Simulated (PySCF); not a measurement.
# C₂H₈BBrSi: core binding energies at several levels of theory, part 2 of 3

PySCF 2.14.0. Atoms count from 0. Earlier steps stand in the parts before.

## 6. X-ray photoelectron lines: PBE, X2C

The job: settings as JSON, then the geometry in Å.

```
{"job": {"kind": "xps", "xc": "PBE"}, "charge": 0, "multiplicity": 1}
C      2.104456    -0.462801     0.888229
C      1.906995     1.041377     0.663929
Si     0.040764     1.450077     0.567610
B      2.454979     1.954540     1.778600
Br     2.925791     3.779195     1.432754
H      1.587584    -1.067446     0.126599
H      1.723219    -0.774657     1.873377
H      3.171214    -0.732839     0.853328
H      2.272958     1.365831    -0.327039
H     -0.576585     0.522161    -0.429567
H     -0.175876     2.862850     0.141447
H     -0.616125     1.227673     1.892103
H      2.559035     1.597923     2.927025
```

Method: delta-SCF UKS PBE, pcX-2 on the ionised atom, pcseg-1 elsewhere, spin-free X2C.

What it wrote:

```text
ground state, core basis on atom 0 (C), 158 functions
  cycle   1  E = -2993.87263622  |g| = 4.57e-01
  cycle   2  E = -2993.78077518  |g| = 7.36e-01
  cycle   3  E = -2993.92839934  |g| = 9.52e-02
  cycle   4  E = -2993.93086183  |g| = 3.78e-02
  cycle   5  E = -2993.93129850  |g| = 1.19e-02
  cycle   6  E = -2993.93133795  |g| = 3.00e-03
  cycle   7  E = -2993.93134061  |g| = 5.59e-04
  cycle   8  E = -2993.93134169  |g| = 2.06e-04
  E(ground) = -2993.93605995 Eh
hole in C 1s of atom 0
  cycle   1  E = -2982.71391735  |g| = 1.52e+00
  cycle   2  E = -2980.85748304  |g| = 2.40e+00
  cycle   3  E = -2983.13212454  |g| = 4.61e-01
  cycle   4  E = -2983.11621509  |g| = 4.95e-01
  cycle   5  E = -2983.26149706  |g| = 1.27e-01
  cycle   6  E = -2983.27072969  |g| = 4.20e-02
  cycle   7  E = -2983.27176877  |g| = 1.23e-02
  cycle   8  E = -2983.27184592  |g| = 3.66e-03
  cycle   9  E = -2983.27185301  |g| = 5.35e-04
  cycle  10  E = -2983.27185452  |g| = 2.94e-04
  E(ion) = -2983.27655862 Eh   <S^2> = 0.7608   hole on atom = 1.000   binding energy = 290.060 eV
ground state, core basis on atom 1 (C), 158 functions
  cycle   1  E = -2993.93195560  |g| = 7.23e-02
  cycle   2  E = -2993.93184468  |g| = 2.47e-02
  cycle   3  E = -2993.93162871  |g| = 3.73e-02
  cycle   4  E = -2993.93200568  |g| = 2.99e-03
  cycle   5  E = -2993.93200948  |g| = 5.41e-04
  cycle   6  E = -2993.93200876  |g| = 1.07e-04
  E(ground) = -2993.93687912 Eh
hole in C 1s of atom 1
  cycle   1  E = -2982.71818052  |g| = 1.54e+00
  cycle   2  E = -2981.10972859  |g| = 2.34e+00
  cycle   3  E = -2983.16457631  |g| = 4.61e-01
  cycle   4  E = -2983.13923717  |g| = 4.87e-01
  cycle   5  E = -2983.29376257  |g| = 8.30e-02
  cycle   6  E = -2983.29733537  |g| = 1.51e-02
  cycle   7  E = -2983.29746162  |g| = 5.76e-03
  cycle   8  E = -2983.29747882  |g| = 1.29e-03
  cycle   9  E = -2983.29747956  |g| = 3.52e-04
  E(ion) = -2983.30230794 Eh   <S^2> = 0.7609   hole on atom = 1.000   binding energy = 289.381 eV
ground state, core basis on atom 2 (Si), 169 functions
  cycle   1  E = -2993.99765103  |g| = 2.67e-01
  cycle   2  E = -2993.99762783  |g| = 4.45e-02
  cycle   3  E = -2993.99746383  |g| = 4.37e-02
  cycle   4  E = -2993.99782626  |g| = 1.27e-02
  cycle   5  E = -2993.99787204  |g| = 2.25e-03
  cycle   6  E = -2993.99787229  |g| = 3.90e-04
  E(ground) = -2994.00300304 Eh
hole in Si 1s of atom 2
  cycle   1  E = -2925.16665167  |g| = 4.42e+00
  cycle   2  E = -2923.44899011  |g| = 2.78e+00
  cycle   3  E = -2920.57202119  |g| = 2.15e+00
  cycle   4  E = -2925.99722856  |g| = 6.00e-01
  cycle   5  E = -2925.94871784  |g| = 6.79e-01
  cycle   6  E = -2926.23339893  |g| = 2.01e-01
  cycle   7  E = -2926.25490559  |g| = 8.88e-02
  cycle   8  E = -2926.25893229  |g| = 3.06e-02
  cycle   9  E = -2926.25948480  |g| = 3.20e-03
  cycle  10  E = -2926.25949235  |g| = 1.12e-03
  cycle  11  E = -2926.25949254  |g| = 2.97e-04
  E(ion) = -2926.26452339 Eh   <S^2> = 0.7515   hole on atom = 1.000   binding energy = 1843.258 eV
hole in Si 2p of atom 2
  cycle   1  E = -2989.75269780  |g| = 1.23e+00
  cycle   2  E = -2988.46701922  |g| = 1.72e+00
  cycle   3  E = -2989.90274211  |g| = 4.96e-01
  cycle   4  E = -2990.07022287  |g| = 1.77e-01
  cycle   5  E = -2990.07326259  |g| = 1.54e-01
  cycle   6  E = -2990.08866125  |g| = 2.40e-02
  cycle   7  E = -2990.08901482  |g| = 5.55e-03
  cycle   8  E = -2990.08903242  |g| = 2.42e-03
  cycle   9  E = -2990.08903487  |g| = 7.17e-04
  cycle  10  E = -2990.08903446  |g| = 9.53e-05
  E(ion) = -2990.09407496 Eh   <S^2> = 0.7520   hole on atom = 1.002   binding energy = 106.367 eV
  2p3/2 = 106.146 eV   2p1/2 = 106.769 eV
ground state, core basis on atom 3 (B), 158 functions
  cycle   1  E = -2993.92636339  |g| = 5.85e-02
  cycle   2  E = -2993.92622838  |g| = 2.93e-02
  cycle   3  E = -2993.92623015  |g| = 2.94e-02
  cycle   4  E = -2993.92650998  |g| = 6.92e-03
  cycle   5  E = -2993.92652462  |g| = 9.41e-04
  cycle   6  E = -2993.92652508  |g| = 2.20e-04
  E(ground) = -2993.93125765 Eh
hole in B 1s of atom 3
  cycle   1  E = -2986.29602735  |g| = 1.18e+00
  cycle   2  E = -2983.45665023  |g| = 2.34e+00
  cycle   3  E = -2986.58545974  |g| = 4.51e-01
  cycle   4  E = -2986.69022592  |g| = 2.63e-01
  cycle   5  E = -2986.73484330  |g| = 4.53e-02
  cycle   6  E = -2986.73508433  |g| = 4.04e-02
  cycle   7  E = -2986.73626393  |g| = 1.83e-02
  cycle   8  E = -2986.73649028  |g| = 5.03e-03
  cycle   9  E = -2986.73650671  |g| = 1.75e-03
  cycle  10  E = -2986.73650941  |g| = 7.16e-04
  cycle  11  E = -2986.73651141  |g| = 2.61e-04
  E(ion) = -2986.74121851 Eh   <S^2> = 0.7971   hole on atom = 1.000   binding energy = 195.651 eV
```

Run time: 26 s. Hardware: 1 thread of Arm Neoverse V1, shared host; peak memory 0.59 GiB.

The holes in one table. −ε is the ground-state orbital energy:

| hole | stands for | environment | ΔSCF (eV; 2p as the shell's mean) | −ε (eV) | ⟨S²⟩ |
| --- | --- | --- | --- | --- | --- |
| C1s on C0 | C0 | methyl carbon | 290.06 | 269.4 | 0.761 |
| C1s on C1 | C1 | sp3 CH bonded to B and Si | 289.38 | 269.3 | 0.761 |
| Si1s on Si2 | Si2 | silicon bonded to C, 3 H | 1843.26 | 1783.7 | 0.752 |
| Si2p on Si2 | Si2 | silicon bonded to C, 3 H | 106.35 | 94.3 | 0.752 |
| B1s on B3 | B3 | boron bonded to C, Br, H | 195.65 | 178.3 | 0.797 |

With the spin-orbit splitting: Si2 2p3/2 106.15, 2p1/2 106.77 eV. The table gives each 2p level as the mean over the whole 2p shell (two parts 2p3/2, one part 2p1/2), which differs a little from the single hole in the log.

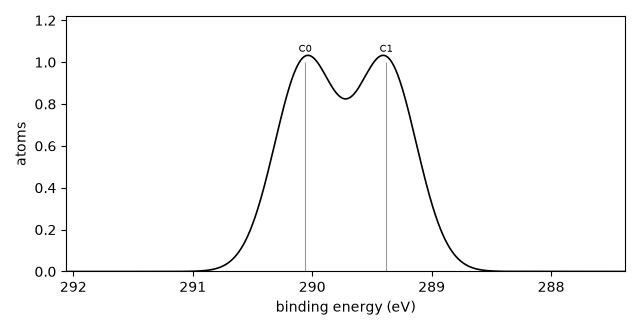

The C1s photoelectron lines, weighted by the number of atoms. Lines are broadened to a width of 0.60 eV (Gaussian).

## 7. Core holes by ΔSCF: HF, X2C

Settings changed since step 6:

```diff
@@ -1,2 +1,2 @@
-{"job": {"kind": "xps", "xc": "PBE"}, "charge": 0, "multiplicity": 1}
+{"job": {"kind": "xps", "xc": "HF"}, "charge": 0, "multiplicity": 1}
 C      2.104456    -0.462801     0.888229
```

Level: delta-SCF UKS HF, pcX-2 on the ionised atom, pcseg-1 elsewhere, spin-free X2C.

What it wrote:

```text
ground state, core basis on atom 0 (C), 158 functions
  cycle   1  E = -2991.41645139  |g| = 4.01e-01
  cycle   2  E = -2991.47882498  |g| = 1.57e-01
  cycle   3  E = -2991.48697601  |g| = 5.29e-02
  cycle   4  E = -2991.48822398  |g| = 9.25e-03
  cycle   5  E = -2991.48826414  |g| = 2.76e-03
  cycle   6  E = -2991.48827001  |g| = 9.03e-04
  cycle   7  E = -2991.48827068  |g| = 2.57e-04
  E(ground) = -2991.48827068 Eh
hole in C 1s of atom 0
  cycle   1  E = -2980.24467733  |g| = 1.49e+00
  cycle   2  E = -2980.60322285  |g| = 7.60e-01
  cycle   3  E = -2980.79411790  |g| = 1.03e-01
  cycle   4  E = -2980.79868493  |g| = 2.13e-02
  cycle   5  E = -2980.79930225  |g| = 1.37e-02
  cycle   6  E = -2980.79970243  |g| = 6.87e-03
  cycle   7  E = -2980.79981472  |g| = 2.25e-03
  cycle   8  E = -2980.79982522  |g| = 5.94e-04
  cycle   9  E = -2980.79982577  |g| = 1.91e-04
  E(ion) = -2980.79982577 Eh   <S^2> = 0.7876   hole on atom = 1.000   binding energy = 290.847 eV
ground state, core basis on atom 1 (C), 158 functions
  cycle   1  E = -2991.49155196  |g| = 2.72e-02
  cycle   2  E = -2991.49163417  |g| = 4.20e-03
  cycle   3  E = -2991.49163858  |g| = 1.78e-03
  cycle   4  E = -2991.49163947  |g| = 3.03e-04
  E(ground) = -2991.49163947 Eh
hole in C 1s of atom 1
  cycle   1  E = -2980.26576503  |g| = 1.51e+00
  cycle   2  E = -2980.59071005  |g| = 8.40e-01
  cycle   3  E = -2980.83365395  |g| = 1.16e-01
  cycle   4  E = -2980.83952274  |g| = 2.14e-02
  cycle   5  E = -2980.84005045  |g| = 1.31e-02
  cycle   6  E = -2980.84035379  |g| = 6.90e-03
  cycle   7  E = -2980.84046811  |g| = 1.89e-03
  cycle   8  E = -2980.84047572  |g| = 5.80e-04
  cycle   9  E = -2980.84047630  |g| = 2.40e-04
  E(ion) = -2980.84047630 Eh   <S^2> = 0.7837   hole on atom = 1.000   binding energy = 289.833 eV
ground state, core basis on atom 2 (Si), 169 functions
  cycle   1  E = -2991.55621528  |g| = 7.25e-02
  cycle   2  E = -2991.55640461  |g| = 8.60e-03
  cycle   3  E = -2991.55641864  |g| = 3.59e-03
  cycle   4  E = -2991.55642223  |g| = 7.30e-04
  cycle   5  E = -2991.55642252  |g| = 1.80e-04
  E(ground) = -2991.55642252 Eh
hole in Si 1s of atom 2
  cycle   1  E = -2922.60724414  |g| = 4.32e+00
  cycle   2  E = -2923.55774815  |g| = 1.01e+00
  cycle   3  E = -2923.65998916  |g| = 8.60e-02
  cycle   4  E = -2923.66227811  |g| = 1.91e-02
  cycle   5  E = -2923.66249226  |g| = 5.78e-03
  cycle   6  E = -2923.66253925  |g| = 2.97e-03
  cycle   7  E = -2923.66255529  |g| = 1.67e-03
  cycle   8  E = -2923.66256335  |g| = 7.74e-04
  cycle   9  E = -2923.66256529  |g| = 3.18e-04
  E(ion) = -2923.66256529 Eh   <S^2> = 0.7552   hole on atom = 1.000   binding energy = 1847.486 eV
hole in Si 2p of atom 2
  cycle   1  E = -2987.31904109  |g| = 1.21e+00
  cycle   2  E = -2987.61047854  |g| = 4.02e-01
  cycle   3  E = -2987.64175285  |g| = 3.13e-02
  cycle   4  E = -2987.64240690  |g| = 1.26e-02
  cycle   5  E = -2987.64257720  |g| = 6.23e-03
  cycle   6  E = -2987.64266086  |g| = 3.29e-03
  cycle   7  E = -2987.64268737  |g| = 1.63e-03
  cycle   8  E = -2987.64269523  |g| = 6.15e-04
  cycle   9  E = -2987.64269621  |g| = 2.19e-04
  E(ion) = -2987.64269621 Eh   <S^2> = 0.7624   hole on atom = 1.002   binding energy = 106.498 eV
  2p3/2 = 106.301 eV   2p1/2 = 106.896 eV
ground state, core basis on atom 3 (B), 158 functions
  cycle   1  E = -2991.48371979  |g| = 2.57e-02
  cycle   2  E = -2991.48381964  |g| = 4.16e-03
  cycle   3  E = -2991.48382560  |g| = 1.69e-03
  cycle   4  E = -2991.48382661  |g| = 3.59e-04
  E(ground) = -2991.48382661 Eh
hole in B 1s of atom 3
  cycle   1  E = -2983.82147734  |g| = 1.15e+00
  cycle   2  E = -2983.97840144  |g| = 7.25e-01
  cycle   3  E = -2984.22003042  |g| = 1.78e-01
  cycle   4  E = -2984.23757706  |g| = 2.47e-02
  cycle   5  E = -2984.23855865  |g| = 1.44e-02
  cycle   6  E = -2984.23913164  |g| = 8.17e-03
  cycle   7  E = -2984.23940658  |g| = 4.41e-03
  cycle   8  E = -2984.23949229  |g| = 2.99e-03
  cycle   9  E = -2984.23953994  |g| = 1.83e-03
  cycle  10  E = -2984.23956577  |g| = 1.05e-03
  cycle  11  E = -2984.23957352  |g| = 6.33e-04
  cycle  12  E = -2984.23957667  |g| = 3.31e-04
  E(ion) = -2984.23957667 Eh   <S^2> = 0.8187   hole on atom = 1.000   binding energy = 197.126 eV
```

Wall time 36 s (1 thread of Arm Neoverse V1, shared host); peak memory 0.67 GiB.

Binding energies by hole, beside the orbital energy of the ground state; the difference holds orbital relaxation and, for a density functional, its self-interaction error:

| hole | stands for | environment | ΔSCF (eV; 2p as the shell's mean) | −ε (eV) | ⟨S²⟩ |
| --- | --- | --- | --- | --- | --- |
| C1s on C0 | C0 | methyl carbon | 290.85 | 306.0 | 0.788 |
| C1s on C1 | C1 | sp3 CH bonded to B and Si | 289.83 | 305.5 | 0.784 |
| Si1s on Si2 | Si2 | silicon bonded to C, 3 H | 1847.49 | 1876.2 | 0.755 |
| Si2p on Si2 | Si2 | silicon bonded to C, 3 H | 106.50 | 115.3 | 0.762 |
| B1s on B3 | B3 | boron bonded to C, Br, H | 197.13 | 208.5 | 0.819 |

With the spin-orbit splitting: Si2 2p3/2 106.30, 2p1/2 106.90 eV. The table gives each 2p level as the mean over the whole 2p shell (two parts 2p3/2, one part 2p1/2), which differs a little from the single hole in the log.

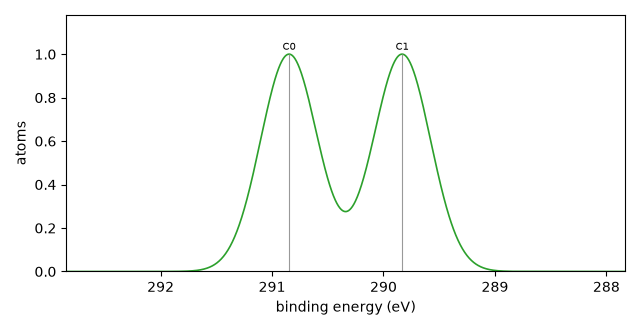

The C1s photoelectron lines, weighted by the number of atoms. Lines are broadened to a width of 0.60 eV (Gaussian).

## 8. Core-electron binding energies: SCAN, X2C

Settings changed since step 7:

```diff
@@ -1,2 +1,2 @@
-{"job": {"kind": "xps", "xc": "HF"}, "charge": 0, "multiplicity": 1}
+{"job": {"kind": "xps", "basis": "pcX-1"}, "charge": 0, "multiplicity": 1}
 C      2.104456    -0.462801     0.888229
```

Method: delta-SCF UKS SCAN, pcX-1 on the ionised atom, pcseg-1 elsewhere, spin-free X2C.

What it wrote:

```text
ground state, core basis on atom 0 (C), 137 functions
  cycle   1  E = -2994.47820467  |g| = 4.26e-01
  cycle   2  E = -2994.43478776  |g| = 5.77e-01
  cycle   3  E = -2994.52559373  |g| = 6.96e-02
  cycle   4  E = -2994.52694276  |g| = 2.67e-02
  cycle   5  E = -2994.52715142  |g| = 1.01e-02
  cycle   6  E = -2994.52718520  |g| = 2.64e-03
  cycle   7  E = -2994.52718667  |g| = 5.03e-04
  cycle   8  E = -2994.52718841  |g| = 1.43e-04
  E(ground) = -2994.70919311 Eh
hole in C 1s of atom 0
  cycle   1  E = -2983.27661287  |g| = 1.50e+00
  cycle   2  E = -2982.53880509  |g| = 1.82e+00
  cycle   3  E = -2983.77393122  |g| = 3.58e-01
  cycle   4  E = -2983.80920845  |g| = 2.08e-01
  cycle   5  E = -2983.83459049  |g| = 6.88e-02
  cycle   6  E = -2983.83738732  |g| = 1.52e-02
  cycle   7  E = -2983.83753176  |g| = 4.43e-03
  cycle   8  E = -2983.83754502  |g| = 2.33e-03
  cycle   9  E = -2983.83754975  |g| = 8.36e-04
  cycle  10  E = -2983.83755074  |g| = 2.65e-04
  E(ion) = -2984.01828886 Eh   <S^2> = 0.7684   hole on atom = 1.000   binding energy = 290.914 eV
ground state, core basis on atom 1 (C), 137 functions
  cycle   1  E = -2994.52639802  |g| = 4.53e-02
  cycle   2  E = -2994.52605506  |g| = 5.67e-02
  cycle   3  E = -2994.52685215  |g| = 4.29e-03
  cycle   4  E = -2994.52685525  |g| = 3.57e-03
  cycle   5  E = -2994.52685647  |g| = 6.71e-04
  cycle   6  E = -2994.52685663  |g| = 9.71e-05
  E(ground) = -2994.70941359 Eh
hole in C 1s of atom 1
  cycle   1  E = -2983.28286534  |g| = 1.52e+00
  cycle   2  E = -2982.25387122  |g| = 2.00e+00
  cycle   3  E = -2983.76371047  |g| = 4.25e-01
  cycle   4  E = -2983.80566005  |g| = 2.94e-01
  cycle   5  E = -2983.86249255  |g| = 6.83e-02
  cycle   6  E = -2983.86510053  |g| = 7.23e-03
  cycle   7  E = -2983.86513272  |g| = 3.49e-03
  cycle   8  E = -2983.86513914  |g| = 1.41e-03
  cycle   9  E = -2983.86514165  |g| = 6.73e-04
  cycle  10  E = -2983.86514169  |g| = 2.08e-04
  E(ion) = -2984.04545969 Eh   <S^2> = 0.7678   hole on atom = 1.000   binding energy = 290.181 eV
ground state, core basis on atom 2 (Si), 149 functions
  cycle   1  E = -2994.62404790  |g| = 1.83e-01
  cycle   2  E = -2994.62374582  |g| = 5.49e-02
  cycle   3  E = -2994.62337846  |g| = 6.15e-02
  cycle   4  E = -2994.62441329  |g| = 7.92e-03
  cycle   5  E = -2994.62443074  |g| = 2.72e-03
  cycle   6  E = -2994.62443412  |g| = 2.02e-04
  E(ground) = -2994.76478497 Eh
hole in Si 1s of atom 2
  cycle   1  E = -2925.69044637  |g| = 4.35e+00
  cycle   2  E = -2925.68860431  |g| = 2.13e+00
  cycle   3  E = -2926.34363369  |g| = 7.67e-01
  cycle   4  E = -2926.71404220  |g| = 2.40e-01
  cycle   5  E = -2926.74781581  |g| = 8.35e-02
  cycle   6  E = -2926.75076642  |g| = 4.90e-02
  cycle   7  E = -2926.75229083  |g| = 1.04e-02
  cycle   8  E = -2926.75235321  |g| = 3.61e-03
  cycle   9  E = -2926.75235880  |g| = 1.13e-03
  cycle  10  E = -2926.75235961  |g| = 2.32e-04
  E(ion) = -2926.90113241 Eh   <S^2> = 0.7524   hole on atom = 1.000   binding energy = 1846.664 eV
hole in Si 2p of atom 2
  cycle   1  E = -2990.34638875  |g| = 1.23e+00
  cycle   2  E = -2990.17120275  |g| = 1.10e+00
  cycle   3  E = -2990.62837447  |g| = 2.47e-01
  cycle   4  E = -2990.66760492  |g| = 9.08e-02
  cycle   5  E = -2990.67126236  |g| = 5.05e-02
  cycle   6  E = -2990.67295069  |g| = 1.12e-02
  cycle   7  E = -2990.67301926  |g| = 4.41e-03
  cycle   8  E = -2990.67302834  |g| = 1.11e-03
  cycle   9  E = -2990.67302950  |g| = 2.28e-04
  E(ion) = -2990.82533001 Eh   <S^2> = 0.7524   hole on atom = 1.002   binding energy = 107.198 eV
  2p3/2 = 106.980 eV   2p1/2 = 107.600 eV
ground state, core basis on atom 3 (B), 137 functions
  cycle   1  E = -2994.52372750  |g| = 3.76e-02
  cycle   2  E = -2994.52372739  |g| = 3.13e-02
  cycle   3  E = -2994.52407244  |g| = 7.43e-03
  cycle   4  E = -2994.52409055  |g| = 3.68e-03
  cycle   5  E = -2994.52409589  |g| = 6.89e-04
  cycle   6  E = -2994.52409476  |g| = 1.30e-04
  E(ground) = -2994.70803460 Eh
hole in B 1s of atom 3
  cycle   1  E = -2986.87297390  |g| = 1.17e+00
  cycle   2  E = -2984.46064891  |g| = 2.11e+00
  cycle   3  E = -2987.14058796  |g| = 4.63e-01
  cycle   4  E = -2987.27866887  |g| = 1.89e-01
  cycle   5  E = -2987.29940163  |g| = 5.60e-02
  cycle   6  E = -2987.30080946  |g| = 4.14e-02
  cycle   7  E = -2987.30217510  |g| = 1.85e-02
  cycle   8  E = -2987.30246212  |g| = 7.00e-03
  cycle   9  E = -2987.30255926  |g| = 5.93e-03
  cycle  10  E = -2987.30262124  |g| = 2.47e-03
  cycle  11  E = -2987.30263944  |g| = 9.56e-04
  cycle  12  E = -2987.30264098  |g| = 3.12e-04
  E(ion) = -2987.48388540 Eh   <S^2> = 0.8566   hole on atom = 1.000   binding energy = 196.579 eV
```

It took 35 s on 1 thread of Arm Neoverse V1, shared host; peak memory 0.46 GiB.

Binding energies by hole, beside the orbital energy of the ground state; the difference holds orbital relaxation and, for a density functional, its self-interaction error:

| hole | stands for | environment | ΔSCF (eV; 2p as the shell's mean) | −ε (eV) | ⟨S²⟩ |
| --- | --- | --- | --- | --- | --- |
| C1s on C0 | C0 | methyl carbon | 290.91 | 273.8 | 0.768 |
| C1s on C1 | C1 | sp3 CH bonded to B and Si | 290.18 | 273.6 | 0.768 |
| Si1s on Si2 | Si2 | silicon bonded to C, 3 H | 1846.66 | 1793.6 | 0.752 |
| Si2p on Si2 | Si2 | silicon bonded to C, 3 H | 107.19 | 96.5 | 0.752 |
| B1s on B3 | B3 | boron bonded to C, Br, H | 196.58 (doubtful) | 181.3 | 0.857 |

Doubtful: the ion did not converge, its hole moved, or its ⟨S²⟩ is well above 0.75.

With the spin-orbit splitting: Si2 2p3/2 106.98, 2p1/2 107.60 eV. The table gives each 2p level as the mean over the whole 2p shell (two parts 2p3/2, one part 2p1/2), which differs a little from the single hole in the log.

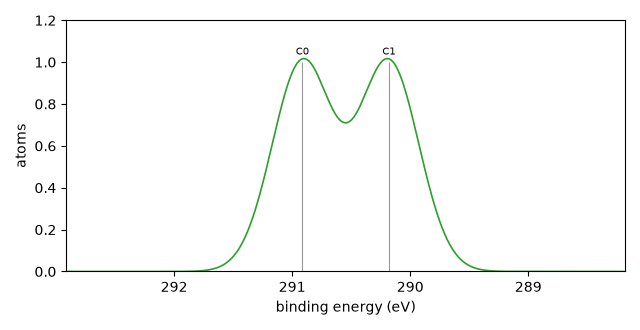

The C1s photoelectron lines, weighted by the number of atoms. Lines are broadened to a width of 0.60 eV (Gaussian).

(Part 2 of 3 ends here.)
